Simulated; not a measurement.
Run report: Zr4HS8, geometry relaxation (part 1 of 3)

Zr4HS8 (slab, 13 atoms in the cell), computed with DFT PBE+D3(BJ), scalar-relativistic, plane waves, PAW, PAW set soft_1, spin-polarised.

The input holds or restrains some coordinates. Figures and captions count atoms from 1; the log counts them from 0 in places.

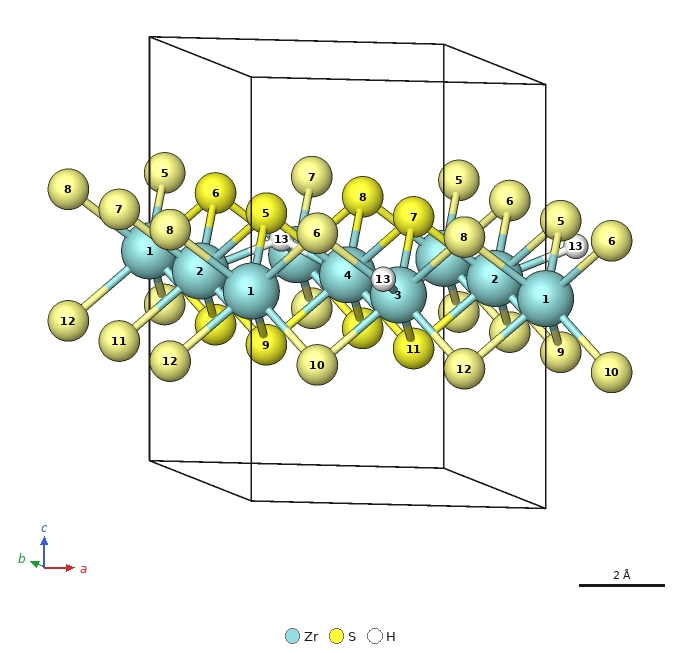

Fig. 1: The input geometry (ball-and-stick view of the cell of the calculation, with the vacuum cut short, seen slightly off an axis; neighbours outside the cell are drawn fainter; atoms are numbered from 1 in the order of the input).

**Input file**
```yaml
crystal:
  lattice:
    - [7.0834465089, 0.0, 0.0]
    - [-3.5417232544, 6.134444623, 0.0]
    - [0.0, 0.0, 18.6514112421]
  atoms:
    - { symbol: Zr, position: [0.0, 0.0, 0.2989428279] }
    - { symbol: Zr, position: [0.0, 0.5, 0.2989428279] }
    - { symbol: Zr, position: [0.5, 0.0, 0.2989428279] }
    - { symbol: Zr, position: [0.5, 0.5, 0.2989428279] }
    - { symbol: S, position: [0.1666666667, 0.3333333333, 0.3834246722] }
    - { symbol: S, position: [0.1666666667, 0.8333333333, 0.3834246722] }
    - { symbol: S, position: [0.6666666667, 0.3333333333, 0.3834246722] }
    - { symbol: S, position: [0.6666666667, 0.8333333333, 0.3834246722] }
    - { symbol: S, position: [0.1666666667, 0.3333333333, 0.2144609836] }
    - { symbol: S, position: [0.1666666667, 0.8333333333, 0.2144609836] }
    - { symbol: S, position: [0.6666666667, 0.3333333333, 0.2144609836] }
    - { symbol: S, position: [0.6666666667, 0.8333333333, 0.2144609836] }
    - { symbol: H, position: [0.3333333333, 0.6666666667, 0.3347601341], spin: 1.0 }
basis:
  ecutwfc: 420
kpoints:
  mp_grid: { grid: [6, 6, 1] }
hamiltonian:
  xc: pbe
  pseudopotentials: { kind: paw, paw: { folder: soft_1 } }
  dispersion: d3bj
scf:
  occupations: { method: gaussian, width: 0.05 }
output:
  forces: true
  eigenvalues: true
  populations: true
magnetization:
  spin_polarized: true
relax:
  adjacent_minimum: "off"
  f_tol: 0.025
  max_steps: 16
  constraints:
    - { sites: [0, 1, 2, 3, 4, 5, 6, 7, 8, 9, 10, 11] }
    - { sites: [12], fix: xy }
efield:
  axis: 3
  dipole_correction: true
  ramp_width: 0.04
```

Run on 4 threads of Arm Neoverse N1, 24 GiB of memory available, shared host.

Command:
```bash
dft run input.yaml --threads 4 --pin off --max-ram 12288MiB --backend cpu --events-out ev --progress --plain --runs-dir out
```

**The program's output**
```
Engine: dft, aarch64-unknown-linux-gnu
Pseudopotentials: kind: paw
Pseudopotential: Zr, paw, valence charge 12, recommended cutoff 420 eV (normal), [file]
Pseudopotential: S, paw, valence charge 6, recommended cutoff 420 eV (normal), [file]
Pseudopotential: H, paw, valence charge 1, recommended cutoff 420 eV (normal), [file]
Functional definition: PBE
  parameter kappa = 0.804
  parameter beta = 0.06672455060314922
  exchange = pbe_x(kappa = kappa, mu = beta*pi^2/3)
  correlation = pbe_c(beta = beta)
Crystal: 13 atoms, lattice volume = 810.460 Å³
Basis set: ecut = 420 eV, 15849 PW (Γ), exchange–correlation on 96×96×250 points (8 copies of the dense FFT grid, shifted against one another)
Bands: 62, of which v1, the nominal top of the filled ones, is band 49 counted from 1 (48 counted from 0)
Symmetry: 6 space group operations
k-points: 7 of 36 (time reversal used)
Non-local potential: Zr, projectors of the file, l = 0: 3, l = 1: 2, l = 2: 2, l = 3: 1
Non-local potential: S, projectors of the file, l = 0: 2, l = 1: 2, l = 2: 1
Non-local potential: H, projectors of the file, l = 0: 2, l = 1: 1
PAW form: soft (Blöchl's): semilocal exchange-correlation on the pseudo side does not see the compensation charge
PAW one-centre angular grid: Zr, 590 points (default); XC on 64 Gauss nodes
PAW one-centre angular grid: S, 110 points (default); XC on 64 Gauss nodes
PAW one-centre angular grid: H, 110 points (default); XC on 64 Gauss nodes
Initial density: superposition of atomic densities (neutral atoms: chi_scale 0, normalization atom)
Starting moments: Σ|m| = 1 μB on 1 of 13 sites
Initial wavefunctions: pseudopotential atomic-orbital guess
Functional: x = pbe(κ = 0.804, μ = 0.2195149727645171), c = pbe(β = 0.06672455060314922)
SCF iter   1: F=—  HF=-23988.895681 eV  |F-HF|=—  |Δ(HF+E_count)|=         —  Δρ=1.46e-2 (↑1.43e-2 ↓1.46e-2)  dr2=1.03e1  dr2_m=1.08e-1  M=0.934 μB ∫|m|=0.946 μB  β_m=0.30  ethr=3.10e-3  p=0.000 e·Å  D=1.72e-7 V/Å  ΔV_dip=-0.00 eV  dr2_dipole=2.56e-2  V_vac-E_F(+/−)=8.03/8.03 eV  ⟨swp⟩=8.7  Hψ=4586  notcnv=0  defer=16
efield: sawtooth ramp at fractional position 0.7789 (placed from the atoms, in the widest stretch of the axis that holds none; the zero of the levels goes with the place), width 0.0400; the density the first Hamiltonian is built on has a dipole p = 0.000 e·Å; the dipole correction subtracts the counter field D = 1.72e-7 V/Å, which shifts the + side's vacuum level by -0.00 eV against the − side's; the planar-averaged density in the ramp window peaks in size at 2.5e-7 e/Å³
preconditioner: auto → LDOS  [metal: Δε(μ)=0.068 eV  Ē_g=8.182 eV  σ=0.050 eV  W_gap=0.49  n_scr=94 (ndim 8)  ℏωp=10.5 eV  f_vac=0.628  D(μ)=1.43/eV (n_scr^D=2)]
spin=Collinear: LDOS preconditioning applied to the charge; magnetization (m = ρ↑ − ρ↓) channel mixes plain (no charge-response kernel on spin).
SCF iter   2: F=—  HF=-23986.742856 eV  |F-HF|=—  |Δ(HF+E_count)|=    2.15e0  Δρ=9.05e-3 (↑7.65e-3 ↓9.05e-3)  dr2=2.33e0  dr2_m=1.01e-1  M=0.656 μB ∫|m|=0.692 μB  β_m=0.30  ethr=3.10e-3  p=0.004 e·Å  D=8.29e-4 V/Å  ΔV_dip=-0.02 eV  dr2_dipole=1.62e-2  V_vac-E_F(+/−)=7.58/7.59 eV  ⟨swp⟩=3.0  Hψ=1562  notcnv=0  defer=127  κ⁻¹=1.0e0(r=1)
preconditioner: auto → Resta (q_TF=auto, 1.915 Å⁻¹)  ε∞=2.8  [insulator: Δε(μ)=0.064 eV  Ē_g=7.775 eV  σ=0.050 eV  W_gap=0.59  n_scr=94 (ndim 8)  ℏωp=10.5 eV  f_vac=0.631  D(μ)=5.23/eV (n_scr^D=24)  ε∞_Penn≈2.8  vacuum switching on, ρ_ref=4.4e-3 e/Å³]
spin=Collinear: Resta preconditioning applied to the charge; magnetization (m = ρ↑ − ρ↓) channel mixes plain (no charge-response kernel on spin).
SCF iter   3: F=—  HF=-23986.391619 eV  |F-HF|=—  |Δ(HF+E_count)|=   3.51e-1  Δρ=5.65e-3 (↑4.36e-3 ↓5.65e-3)  dr2=3.82e-1  dr2_m=7.69e-2  M=0.626 μB ∫|m|=0.661 μB  β_m=0.30  ethr=2.40e-3  p=0.042 e·Å  D=9.38e-3 V/Å  ΔV_dip=-0.17 eV  dr2_dipole=1.74e-3  V_vac-E_F(+/−)=7.06/7.23 eV  ⟨swp⟩=2.5  Hψ=1177  notcnv=0  defer=127  κ⁻¹=4.5e-2(r=2)
SCF iter   4: F=—  HF=-23986.454221 eV  |F-HF|=—  |Δ(HF+E_count)|=   6.26e-2  Δρ=3.74e-3 (↑3.02e-3 ↓3.74e-3)  dr2=1.26e-1  dr2_m=5.26e-2  M=0.609 μB ∫|m|=0.636 μB  β_m=0.30  ethr=3.94e-4  p=0.021 e·Å  D=4.58e-3 V/Å  ΔV_dip=-0.09 eV  dr2_dipole=8.59e-3  V_vac-E_F(+/−)=6.88/6.97 eV  ⟨swp⟩=2.5  Hψ=1370  notcnv=0  defer=127  κ⁻¹=3.4e-2(r=3)
SCF iter   5: F=—  HF=-23986.495882 eV  |F-HF|=—  |Δ(HF+E_count)|=   4.17e-2  Δρ=2.57e-3 (↑2.27e-3 ↓2.57e-3)  dr2=3.04e-2  dr2_m=3.41e-2  M=0.602 μB ∫|m|=0.626 μB  β_m=0.30  ethr=1.30e-4  p=0.044 e·Å  D=9.93e-3 V/Å  ΔV_dip=-0.19 eV  dr2_dipole=5.47e-5  V_vac-E_F(+/−)=6.74/6.92 eV  ⟨swp⟩=2.0  Hψ=1138  notcnv=0  defer=127  κ⁻¹=2.2e-3(r=4)
SCF iter   6: F=—  HF=-23986.522797 eV  |F-HF|=—  |Δ(HF+E_count)|=   2.69e-2  Δρ=1.81e-3 (↑1.81e-3 ↓1.70e-3)  dr2=2.17e-3  dr2_m=2.24e-2  M=0.586 μB ∫|m|=0.610 μB  β_m=0.30  ethr=3.14e-5  p=0.054 e·Å  D=1.20e-2 V/Å  ΔV_dip=-0.22 eV  dr2_dipole=6.45e-5  V_vac-E_F(+/−)=6.65/6.87 eV  ⟨swp⟩=2.4  Hψ=1298  notcnv=0  defer=120  κ⁻¹=2.1e-4(r=5)
SCF iter   7: F=—  HF=-23986.538087 eV  |F-HF|=—  |Δ(HF+E_count)|=   1.53e-2  Δρ=1.40e-3 (↑1.40e-3 ↓1.40e-3)  dr2=5.92e-4  dr2_m=1.45e-2  M=0.570 μB ∫|m|=0.593 μB  β_m=0.30  ethr=2.24e-6  p=0.052 e·Å  D=1.17e-2 V/Å  ΔV_dip=-0.22 eV  dr2_dipole=8.93e-6  V_vac-E_F(+/−)=6.65/6.86 eV  ⟨swp⟩=3.0  Hψ=1441  notcnv=0  defer=120  κ⁻¹=7.5e-5(r=6)
SCF iter   8: F=—  HF=-23986.547980 eV  |F-HF|=—  |Δ(HF+E_count)|=   9.89e-3  Δρ=1.15e-3 (↑1.11e-3 ↓1.15e-3)  dr2=3.57e-4  dr2_m=9.40e-3  M=0.552 μB ∫|m|=0.575 μB  β_m=1.20  ethr=6.10e-7  p=0.053 e·Å  D=1.19e-2 V/Å  ΔV_dip=-0.22 eV  dr2_dipole=7.23e-6  V_vac-E_F(+/−)=6.63/6.86 eV  ⟨swp⟩=3.3  Hψ=1492  notcnv=0  defer=118
Mixer restart at iter 8: flushing history
spin-set hold released at iteration 8 (site moments contracting): the magnetisation degrees of freedom join the quasi-Newton model from the next iteration; the mixer history was flushed
SCF iter   9: F=—  HF=-23986.563748 eV  |F-HF|=—  |Δ(HF+E_count)|=   1.58e-2  Δρ=3.82e-4 (↑2.87e-4 ↓3.82e-4)  dr2=7.70e-4  dr2_m=7.31e-4  M=0.466 μB ∫|m|=0.494 μB  β_m=1.20  ethr=3.68e-7  p=0.054 e·Å  D=1.21e-2 V/Å  ΔV_dip=-0.23 eV  dr2_dipole=1.95e-5  V_vac-E_F(+/−)=6.62/6.85 eV  ⟨swp⟩=4.7  Hψ=2115  notcnv=0  defer=118  κ⁻¹=1.0e0(r=1)
density mixer auto → broyden: no gap read (density of states about μ 0.98 of a free-electron gas's, 94 screened modes)
SCF iter  10: F=—  HF=-23986.566091 eV  |F-HF|=—  |Δ(HF+E_count)|=   2.34e-3  Δρ=2.47e-4 (↑2.47e-4 ↓2.26e-4)  dr2=2.44e-4  dr2_m=3.64e-4  M=0.360 μB ∫|m|=0.387 μB  β_m=1.20  ethr=3.68e-7  p=0.056 e·Å  D=1.25e-2 V/Å  ΔV_dip=-0.23 eV  dr2_dipole=7.09e-7  V_vac-E_F(+/−)=6.61/6.84 eV  ⟨swp⟩=3.0  Hψ=1724  notcnv=0  defer=122  κ⁻¹=7.5e-2(r=2)
SCF iter  11: F=—  HF=-23986.568268 eV  |F-HF|=—  |Δ(HF+E_count)|=   2.18e-3  Δρ=2.69e-4 (↑2.69e-4 ↓2.18e-4)  dr2=1.54e-4  dr2_m=4.12e-4  M=0.238 μB ∫|m|=0.261 μB  β_m=0.30  ethr=2.52e-7  p=0.056 e·Å  D=1.26e-2 V/Å  ΔV_dip=-0.23 eV  dr2_dipole=4.69e-6  V_vac-E_F(+/−)=6.60/6.84 eV  ⟨swp⟩=3.1  Hψ=1763  notcnv=0  defer=122  κ⁻¹=1.2e-1(r=2)
SCF iter  12: F=—  HF=-23986.571775 eV  |F-HF|=—  |Δ(HF+E_count)|=   3.51e-3  Δρ=1.49e-4 (↑1.35e-4 ↓1.49e-4)  dr2=6.65e-4  dr2_m=8.01e-5  M=-0.045 μB ∫|m|=0.049 μB  β_m=0.59  ethr=1.59e-7  p=0.056 e·Å  D=1.26e-2 V/Å  ΔV_dip=-0.23 eV  dr2_dipole=4.38e-5  V_vac-E_F(+/−)=6.60/6.83 eV  ⟨swp⟩=4.0  Hψ=2280  notcnv=0  defer=122
Mixer restart at iter 12: flushing history
SCF iter  13: F=—  HF=-23986.571732 eV  |F-HF|=—  |Δ(HF+E_count)|=   4.22e-5  Δρ=8.62e-5 (↑7.95e-5 ↓8.62e-5)  dr2=8.70e-5  dr2_m=3.51e-5  M=-0.035 μB ∫|m|=0.039 μB  β_m=0.66  ethr=1.59e-7  p=0.058 e·Å  D=1.30e-2 V/Å  ΔV_dip=-0.24 eV  dr2_dipole=5.59e-6  V_vac-E_F(+/−)=6.60/6.84 eV  ⟨swp⟩=2.2  Hψ=1277  notcnv=0  defer=121  κ⁻¹=1.0e0(r=1)
SCF iter  14: F=—  HF=-23986.571752 eV  |F-HF|=—  |Δ(HF+E_count)|=   2.00e-5  Δρ=6.02e-5 (↑5.14e-5 ↓6.02e-5)  dr2=2.85e-5  dr2_m=1.70e-5  M=-0.027 μB ∫|m|=0.030 μB  β_m=0.84  ethr=8.97e-8  p=0.058 e·Å  D=1.29e-2 V/Å  ΔV_dip=-0.24 eV  dr2_dipole=5.76e-7  V_vac-E_F(+/−)=6.60/6.84 eV  ⟨swp⟩=2.0  Hψ=1146  notcnv=0  defer=121  κ⁻¹=8.2e-2(r=2)
SCF iter  15: F=—  HF=-23986.571777 eV  |F-HF|=—  |Δ(HF+E_count)|=   2.47e-5  Δρ=3.39e-5 (↑3.03e-5 ↓3.39e-5)  dr2=6.45e-6  dr2_m=5.98e-6  M=-0.016 μB ∫|m|=0.019 μB  β_m=1.20  ethr=1.61e-8  p=0.058 e·Å  D=1.29e-2 V/Å  ΔV_dip=-0.24 eV  dr2_dipole=1.42e-7  V_vac-E_F(+/−)=6.60/6.84 eV  ⟨swp⟩=15.6  Hψ=4993  notcnv=0  κ⁻¹=1.4e-2(r=3)
SCF iter  16: F=—  HF=-23986.571801 eV  |F-HF|=—  |Δ(HF+E_count)|=   2.43e-5  Δρ=1.24e-5 (↑1.14e-5 ↓1.24e-5)  dr2=1.05e-6  dr2_m=7.56e-7  M=-0.005 μB ∫|m|=0.006 μB  β_m=0.32  ethr=6.65e-9  p=0.058 e·Å  D=1.29e-2 V/Å  ΔV_dip=-0.24 eV  dr2_dipole=3.54e-10  V_vac-E_F(+/−)=6.60/6.84 eV  ⟨swp⟩=7.3  Hψ=3678  notcnv=0  κ⁻¹=1.6e-3(r=4)
SCF iter  17: F=—  HF=-23986.571807 eV  |F-HF|=—  |Δ(HF+E_count)|=   5.21e-6  Δρ=4.57e-6 (↑4.55e-6 ↓4.57e-6)  dr2=2.23e-7  dr2_m=1.02e-7  M=-0.000 μB ∫|m|=0.000 μB  β_m=0.30  ethr=1.09e-9  p=0.058 e·Å  D=1.29e-2 V/Å  ΔV_dip=-0.24 eV  dr2_dipole=9.65e-10  V_vac-E_F(+/−)=6.60/6.84 eV  ⟨swp⟩=7.0  Hψ=3261  notcnv=0  κ⁻¹=9.1e-5(r=5)
SCF iter  18: F=-23986.571807 eV  HF=-23986.571807 eV  |F-HF|=4.89e-8  |Δ(HF+E_count)|=   3.37e-7  Δρ=1.55e-6 (↑1.55e-6 ↓1.50e-6)  dr2=2.97e-8  dr2_m=1.23e-8  M=0.000 μB ∫|m|=0.001 μB  ethr=2.30e-10  p=0.058 e·Å  D=1.29e-2 V/Å  ΔV_dip=-0.24 eV  dr2_dipole=2.72e-13  V_vac-E_F(+/−)=6.60/6.84 eV  ⟨swp⟩=2.9  Hψ=1736  notcnv=0
at 1 of the mixer's solves, the last at iteration 11, it left a direction of its history that read negative out of its fit and stepped the other way along it
WARN: the starting moments were not kept: the SCF closed with an absolute magnetisation of 5.4e-4 μB, where they sum to 1 μB in size (1 site). That is at most 0.1 of that sum. Measured as dr2_m measures the in/out step, that magnetisation stands 2.0e-8 eV from none, at or under the dr2_threshold of 1.6e-5 eV: it is no larger than a step whose dr2_m would equal this threshold. The system may hold no moment; this SCF shows only that its start led to no more than that. To try another start: raise the starting moments (crystal.atoms[].spin, magnetization.per_species, magnetization.initial_magnetization, or on a non-collinear deck that types none of these the spinor_matrix: blocks that start its atoms; where the total moment is fixed, keep their sum and leave initial_magnetization as it is; typed ones take the place of any that the run laid by itself, positive ones on a crystal's lanthanoids without a Hubbard term where scf.initial_density.shell_occupations: [] is typed) or, if the notice of its spin-set hold's release reads "site moments contracting" or "site moments show no strong build", lengthen the hold (scf.mixing.spin_hold: { on: { confirm: 4 } }). Each may lead to a state that holds a moment. A second SCF, from the converged charge density, with the starting moments and any scf.initial_density.shell_occupations laid on it anew, would have followed, and was not run: the deck does not ask for one (magnetization.retry_lost_moments is false, the default). To let it run, set magnetization.retry_lost_moments: true and run the deck again, where that key's refused combinations let it; where memory then withholds it, that run's warning says so.
SCF 1 converged in 18 iterations: F = -23986.571807 eV  dr2 = 2.97e-8
  greatest PAW one-centre occupation: 0.997 electrons in one spin orbital (limit 2), on the Zr atom at site 3 (counted from 0), in its partial waves of l = 0
relax step   1: F+E_penalty+E_count = -23986.57180691 eV  Δ(F+E_penalty+E_count) = +0.000e0 eV  max|allowed force component| = 1.940e-1 eV/Å  Δτ_max = 0.0000 Å  (18 SCF iters, dr2 threshold 1.56e-5 eV, accepted)
Initial density: handed on by an earlier stage of this run
Starting moments: Σ|m| = 1 μB on 1 of 13 sites; this step starts from the density that it was given
Initial wavefunctions: those handed on with the density
iter 1 solved again at ethr=4.08e-4 eV; its pass at ethr=3.10e-3 eV (dr2=3.96e-1 eV) is discarded
```

The PBE+D3(BJ) relaxation behind this (13 atoms in its input) took 3.9 min on 4 threads of Arm Neoverse N1. The machine was shared, and the program was a development build.
